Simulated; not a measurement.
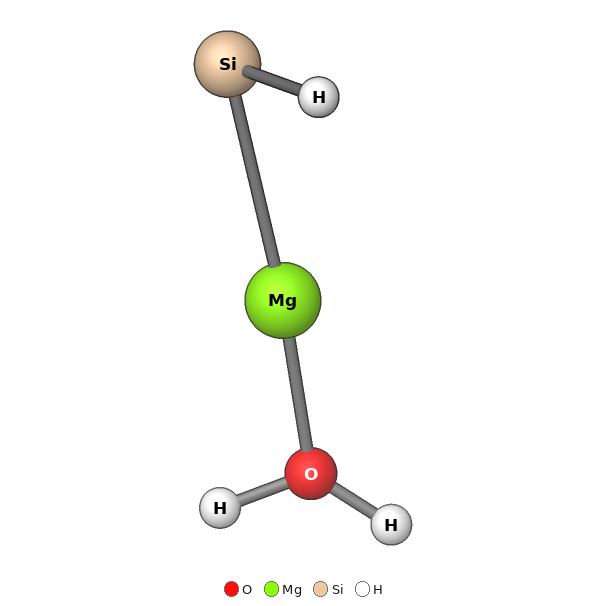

The structure as it stands in the input.

Input:

```yaml
crystal:
  periodic: [false, false, false]
  atoms:
    - {symbol: O, position_ang: [-1.859545, -1.441253, -0.636306]}
    - {symbol: Mg, position_ang: [-0.599923, -0.281988, 0.094534]}
    - {symbol: Si, position_ang: [1.029859, 1.335209, 1.237019]}
    - {symbol: H, position_ang: [-1.848394, -1.937449, -1.451939]}
    - {symbol: H, position_ang: [-2.420237, -1.608069, 0.137449]}
    - {symbol: H, position_ang: [2.129559, 0.299380, 0.899702]}
basis:
  gaussian: {orbitals: def2-SVPD}
total_charge: -1
hamiltonian: {xc: pbe, dispersion: d4}
relax: {f_tol: 0.03, max_steps: 250}
```

It was started with:

```sh
dft run in.yaml --threads 2 --pin off --events-out ev --progress --plain --max-ram 4352MiB
```

Output (its end):

```
mean field -15401.66646726 eV, -566.0008030474 hartree, gradient 1.6e-5 eV, S^2 0.000000; 4 other end points of the search recorded, 0 dependent functions left out
the calculation of the forces begins
reference -15401.66651176 eV, -566.0008046828 hartree; 19, 19 occupied and 73, 73 virtual orbitals, 813 factors
Total energy: -15401.79453012 eV, -566.0055092705 hartree
Atom 0 at    -1.823779    -1.264647    -0.525676 Å, force     0.011829    -0.013369     0.007592 eV/Å
Atom 1 at    -0.584065     0.607690    -0.909299 Å, force     0.006448     0.003132     0.000803 eV/Å
Atom 2 at     0.278256     0.475267     1.470310 Å, force    -0.004106     0.003181    -0.005876 eV/Å
Atom 3 at    -1.384118    -2.117710    -0.734973 Å, force    -0.004299     0.011433    -0.007964 eV/Å
Atom 4 at    -1.358110    -0.974334     0.390459 Å, force    -0.011011    -0.001699     0.007799 eV/Å
Atom 5 at     1.303135    -0.360435     0.589638 Å, force     0.001138    -0.002679    -0.002354 eV/Å
Dipole moment:    -0.497198    -0.729830    -0.475066 e Å
```

Cost: the run behind this (6 atoms in its input) took 39 s (wall time) on 2 threads of Intel Xeon Platinum 8259CL. The host was shared, and the program was a development build.
